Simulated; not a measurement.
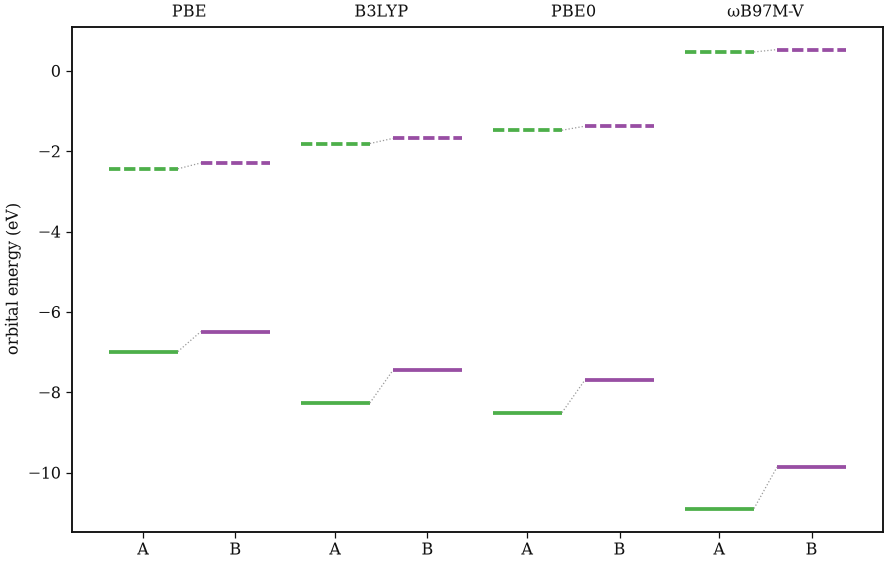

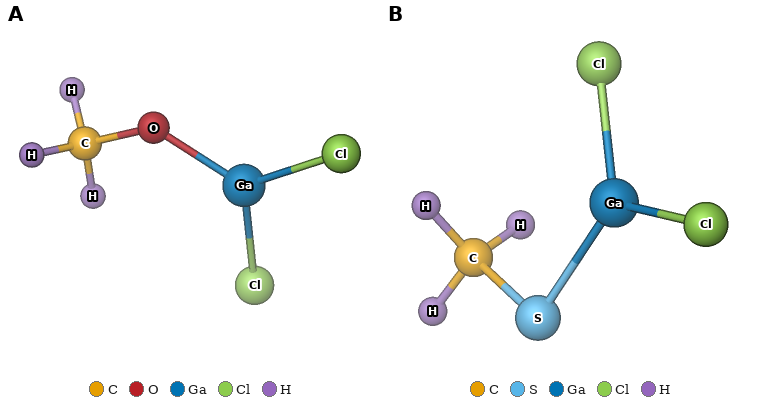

One change: A, CH₃Cl₂GaO (SMILES C[O][Ga]([Cl])[Cl]), becomes B, CH₃Cl₂GaS (SMILES C[S][Ga]([Cl])[Cl]). CH₃O (bound through O) on Ga is replaced by CH₃S (bound through S). HOMO (solid) and LUMO (dashed) computed in def2-TZVPP at PBE0-D4/def2-TZVP geometries, both minima by their frequencies, gas phase. Empty levels above zero depend strongly on the basis.

> What does the change do to HOMO and LUMO?

PBE: the HOMO rises by 0.50 eV, the LUMO rises by 0.15 eV, and the separation goes from 4.55 to 4.20 eV. B3LYP: the HOMO rises by 0.81 eV, the LUMO rises by 0.13 eV, and the separation goes from 6.46 to 5.77 eV. PBE0: the HOMO rises by 0.82 eV, the LUMO rises by 0.10 eV, and the separation goes from 7.03 to 6.31 eV. ωB97M-V: the HOMO rises by 1.03 eV, the LUMO rises by 0.06 eV, and the separation goes from 11.36 to 10.39 eV.

> Do the functionals agree on the effect?

They agree on the direction for both levels; the HOMO shift lies between 0.50 and 1.03 eV and the LUMO shift between 0.06 and 0.15 eV, while the separations themselves differ by up to 6.8 eV between functionals.

Note: one conformer of each flexible molecule.
